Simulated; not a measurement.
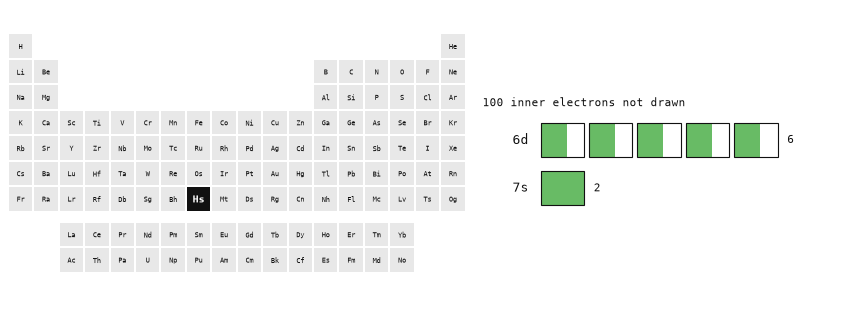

Fig. 1: Left, the place of hassium in the periodic table; right, the outer shells as the input fills them: a box for each of the 2l + 1 orbitals, shaded by the share of the shell that is filled, with the electron count at the right.

# Atomic calculation for Hs

System: atomic hassium (Hs) in the configuration [Rn] 5f14 6d6 7s2 (open shells shared over both j by 2j + 1).
Method: Dirac Kohn-Sham, LDA (Slater exchange, Perdew-Wang correlation), spin-unpolarised, spherical densities, point nucleus (the in-house radial solver).

**The input**
```
Z 108
configuration [Rn] 5f14 6d6 7s2
relativity Dirac
functional lda,pw
spin unpolarised
j_filling average
nucleus point
c 137.035999084
mixing 1
max_iterations 69
```

Energies in input and log are in hartree, lengths in bohr.

The run was one of a batch that the task file lists, launched with:
```bash
python <driver script> task.json out
```

**The program's output**
```
1s1/2   1   2.0000       -6407.96420641
2s1/2   1   2.0000       -1279.15424630
2p1/2   1   2.0000       -1238.05227303
2p3/2   1   4.0000        -912.55058499
3s1/2   1   2.0000        -338.74031934
3p1/2   1   2.0000        -320.41719919
3p3/2   1   4.0000        -242.33857141
3d3/2   1   4.0000        -215.92003221
3d5/2   1   6.0000        -202.02891289
4s1/2   1   2.0000         -94.46217430
4p1/2   1   2.0000         -85.91872789
4p3/2   1   4.0000         -63.99807115
4d3/2   1   4.0000         -51.30896299
4d5/2   1   6.0000         -47.65207126
4f5/2   1   6.0000         -30.94457918
4f7/2   1   8.0000         -29.88554758
5s1/2   1   2.0000         -23.43245410
5p1/2   1   2.0000         -19.76010323
5p3/2   1   4.0000         -13.65038535
5d3/2   1   4.0000          -8.48213224
5d5/2   1   6.0000          -7.60578593
5f5/2   1   6.0000          -1.64713442
5f7/2   1   8.0000          -1.48191272
6s1/2   1   2.0000          -3.85962025
6p1/2   1   2.0000          -2.63777567
6p3/2   1   4.0000          -1.50791494
6d3/2   1   2.4000          -0.24275179
6d5/2   1   3.6000          -0.17165156
7s1/2   1   2.0000          -0.29480295
Etot -42943.85506224143
Ekin 59950.626256622476
Encl -117753.23331851228
Eh 15492.23630051639
Exc -633.4843008680161
err 1.3986218479426875e-08
it 13
```

**Outcome**

- outcome: converged
- total energy: −42943.8551 hartree
- kinetic energy: 59950.6263 hartree
- electron–nucleus energy: −117753.2333 hartree
- Hartree energy: 15492.2363 hartree
- exchange–correlation energy: −633.484301 hartree
- radius at density 0.001 e/bohr³: 4.63 bohr
- SCF iterations: 13
- hardware: 1 thread of Intel Xeon, 163 GiB of memory available, shared host

**What is odd here**

A numerical setting was moved from its usual value: mixing factor beta = 1. The program ran to the end, and its total energy equals that of the same run with the usual input (−42943.85506 hartree) within 10⁻⁵ hartree, so the oddity leaves no trace in it.

Timing: of two timed runs behind this, the shorter took 0.35 s of wall time and the longer 0.38 s, on one thread of Intel Xeon Platinum 8488C. The machines were shared with other jobs.
